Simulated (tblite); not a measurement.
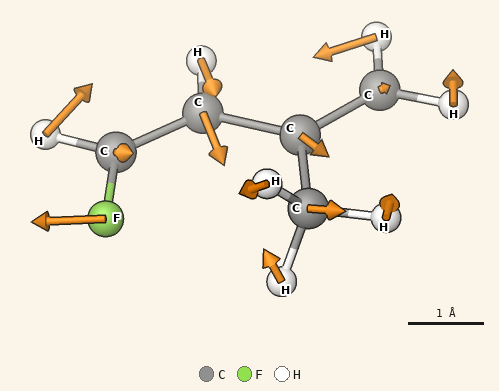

This is a relaxation of C5H7F. The starting structure is drawn; orange arrows show the displacements, 30 times their true length. The two geometries are superimposed by the best rigid fit.

A ball-and-stick model, seen from a free direction.

Theory: tblite, GFN2-xTB geometry optimisation, gas phase. 

What did the optimiser do to the structure, and how much energy did it gain?

The atom that moves furthest after the best rigid fit is the F atom (0.035 Å). Largest moves by element: F 0.035 Å, H 0.034 Å, C 0.028 Å. Near-neighbour distances that change, for instance: C–H 1.108 → 1.087 Å, C–C 1.336 → 1.328 Å, C–F 1.351 → 1.343 Å, C–H 1.086 → 1.081 Å. Bond angles that change, for instance: H–C–H 106.2° → 108.9°. The energy falls by 0.029 eV in 23 geometry steps.
